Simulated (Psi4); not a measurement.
# C2H2O (oxirene) at MP3/aug-cc-pVDZ

What is the vertical singlet–triplet gap of C2H2O (oxirene) at MP3/aug-cc-pVDZ? 

The results are computed with Psi4 1.11.

3 further runs of the same task are left out: 3 set aside as unsound or not needed.

### Step 1. The molecule

C2H2O: 5 atoms, total charge 0, spin state singlet. As SMILES, `C1=CO1`. The shape is that of a PBE0-D4/def2-TZVP optimisation.

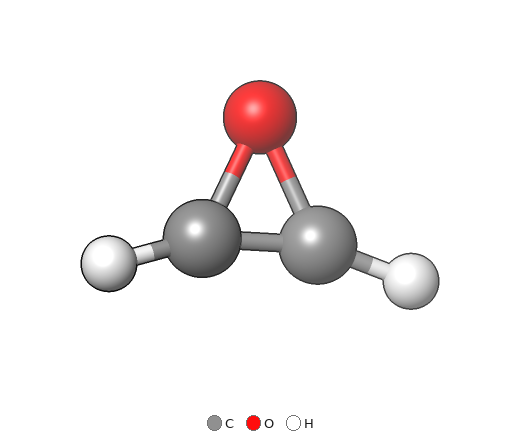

The structure, seen from a chosen angle (carbon grey, oxygen red, hydrogen white).

### Step 2. A single-point energy at MP3/aug-cc-pVDZ

calc.inp

```
memory 1600 MB

molecule {
  C     -0.550820    -0.179980    -0.281690
  C      0.460490     0.413850     0.178260
  O      0.401180    -1.038480     0.459010
  H     -1.479160    -0.375050    -0.779730
  H      1.168330     1.179640     0.424140
  symmetry c1
  no_reorient
  no_com
}

set basis aug-cc-pVDZ
set puream true
set e_convergence 1e-09
set d_convergence 1e-08
set scf_type pk
set num_frozen_docc 3
set mp_type conv

energy_value = energy("mp3")
print_variables()
```

Launch:

```console
psi4 -i calc.inp -o calc.out -n 1
```

calc.out:

```text
[...]
  Running in c1 symmetry.
[...]
  Nuclear repulsion =   61.888748812203964
[...]
  Multiplicity = 1
[...]
  Nalpha       = 11
  Nbeta        = 11
[...]
    Number of basis functions: 87
[...]
   @RHF iter   1:  -151.55296773050657   -7.19699e-01   3.75272e-03 ADIIS/DIIS
[...]
   @RHF iter  12:  -151.60889331953004   -1.22213e-12   1.89549e-09 DIIS
[...]
    Orbital Energies [Eh]
    ---------------------
    Doubly Occupied:
       1A    -20.579804     2A    -11.318991     3A    -11.316427
       4A     -1.396233     5A     -0.968321     6A     -0.821670
       7A     -0.724062     8A     -0.589187     9A     -0.526429
      10A     -0.520412    11A     -0.339254
[...]
  @RHF Final Energy:  -151.60889331953004
   => Energetics <=
    Nuclear Repulsion Energy =             61.8887488122039642
    One-Electron Energy =                -328.7937029985512254
    Two-Electron Energy =                 115.2960608668172142
    Total Energy =                       -151.6088933195300399
[...]
 Multipole Moments:
 ------------------------------------------------------------------------------------
     Multipole            Electronic (a.u.)      Nuclear  (a.u.)        Total (a.u.)
 ------------------------------------------------------------------------------------
 L = 1.  Multiply by 2.5417464519 to convert [e a0] to [Debye]
 Dipole X            :         -4.7912831            4.4533853           -0.3378978
 Dipole Y            :         12.4021873          -11.5273861            0.8748012
 Dipole Z            :         -5.4811328            5.0945316           -0.3866012
 Magnitude           :                                                    1.0143533
[...]
	SCS-MP2 Total Energy (a.u.)        :  -152.06309359060276
	SOS-MP2 Total Energy (a.u.)        :  -152.05741569293468
[...]
	SOS-PI-MP2 Total Energy (a.u.)     :  -152.09191741396583
[...]
	MP2 Total Energy (a.u.)            :  -152.07444938593889
[...]
	SCS-MP3 Total Energy (a.u.)        :  -152.06538137556558
[...]
	MP3 Total Energy (a.u.)            :  -152.08360052579013
[...]
```

Wall time 11 s (1 thread of Intel Xeon at 2.70GHz, shared host); peak memory 0.69 GiB.

### Step 3. The triplet

c2h2o.xyz

```xyz
5
C2H2O
C     -0.550820    -0.179980    -0.281690
C      0.460490     0.413850     0.178260
O      0.401180    -1.038480     0.459010
H     -1.479160    -0.375050    -0.779730
H      1.168330     1.179640     0.424140
```

job.py

```python
import psi4

psi4.set_memory('1600 MB')
psi4.set_num_threads(1)
psi4.set_output_file('c2h2o.out', False)

with open('c2h2o.xyz') as f:
    atoms = ''.join(f.readlines()[2:])
molecule = psi4.geometry('0 3\n' + atoms + 'symmetry c1\nno_reorient\nno_com')

options = {'basis': 'aug-cc-pVDZ', 'reference': 'uhf', 'puream': True, 'e_convergence': 1e-09, 'd_convergence': 1e-08, 'scf_type': 'pk', 'num_frozen_docc': 3, 'maxiter': 100, 'mp_type': 'conv'}
psi4.set_options(options)

e = psi4.energy('mp3', molecule=molecule)
print(f'mp3 energy: {e:.10f} Eh')
```

Launch:

```console
python job.py
```

c2h2o.out:

```text
[...]
  Running in c1 symmetry.
[...]
  Nuclear repulsion =   61.888748812203964
[...]
  Multiplicity = 3
[...]
  Nalpha       = 12
  Nbeta        = 10
[...]
    Number of basis functions: 87
[...]
   @UHF iter   1:  -151.49274986313628   -6.59481e-01   2.74850e-03 ADIIS/DIIS
[...]
   @UHF iter  17:  -151.53278266303593   -2.04636e-12   3.21188e-09 DIIS
[...]
   @S^2 Observed:                2.030552388E+00
[...]
    Orbital Energies [Eh]
    ---------------------
    Alpha Occupied:
       1A    -20.663973     2A    -11.309185     3A    -11.306918
       4A     -1.458203     5A     -1.025778     6A     -0.848000
       7A     -0.728599     8A     -0.699319     9A     -0.570709
      10A     -0.559903    11A     -0.464608    12A     -0.255000
    Alpha Virtual:
      13A      0.034614    14A      0.039089    15A      0.079734
      16A      0.101619    17A      0.113308    18A      0.128523
      19A      0.136372    20A      0.142680    21A      0.169420
      22A      0.217218    23A      0.249854    24A      0.250254
      25A      0.258944    26A      0.271643    27A      0.306773
[...]
  @UHF Final Energy:  -151.53278266303593
   => Energetics <=
    Nuclear Repulsion Energy =             61.8887488122039642
    One-Electron Energy =                -328.3272975099699806
    Two-Electron Energy =                 114.9057660347300782
    Total Energy =                       -151.5327826630359311
  UHF NO Occupations:
  HONO-2 :   10  A 1.9933342
  HONO-1 :   11  A 1.0000000
[...]
 Multipole Moments:
 ------------------------------------------------------------------------------------
     Multipole            Electronic (a.u.)      Nuclear  (a.u.)        Total (a.u.)
 ------------------------------------------------------------------------------------
 L = 1.  Multiply by 2.5417464519 to convert [e a0] to [Debye]
 Dipole X            :         -4.7192946            4.4533853           -0.2659094
 Dipole Y            :         12.2154136          -11.5273861            0.6880275
 Dipole Z            :         -5.3986560            5.0945316           -0.3041245
 Magnitude           :                                                    0.7978605
[...]
	SCS-MP2 Total Energy (a.u.)        :  -151.95558025988689
	SOS-MP2 Total Energy (a.u.)        :  -151.94804250871172
[...]
	SOS-PI-MP2 Total Energy (a.u.)     :  -151.97998557376371
[...]
	MP2 Total Energy (a.u.)            :  -151.97065576223719
[...]
	SCS-MP3 Total Energy (a.u.)        :  -151.95753050160593
[...]
	MP3 Total Energy (a.u.)            :  -151.97845672911339
[...]
```

On the terminal:

```text
mp3 energy: -151.9784567291 Eh
```

Wall time 20 s (1 thread of Intel Xeon at 2.70GHz, shared host); peak memory 0.77 GiB.

### Step 4. Outcome

At MP3/aug-cc-pVDZ, 3 core orbitals frozen:

```
                                                           quantity          value
                                              singlet: total energy  -152.08360 Eh
                       singlet: HOMO energy (Hartree–Fock orbitals)       -9.23 eV
                       singlet: LUMO energy (Hartree–Fock orbitals)        0.92 eV
                     singlet: HOMO–LUMO gap (Hartree–Fock orbitals)       10.15 eV
               singlet: correlation energy (3 core orbitals frozen)     -474.7 mEh
                                              triplet: total energy  -151.97846 Eh
triplet: HOMO energy (Hartree–Fock orbitals) (highest over α and β)       -6.94 eV
 triplet: LUMO energy (Hartree–Fock orbitals) (lowest over α and β)        0.94 eV
               triplet: correlation energy (3 core orbitals frozen)     -445.7 mEh
                         triplet: ⟨S²⟩ of the reference determinant          2.031
                   vertical energy of the triplet above the singlet       2.861 eV
```

At this shape the triplet lies 2.86 eV (276 kJ/mol) above the singlet.
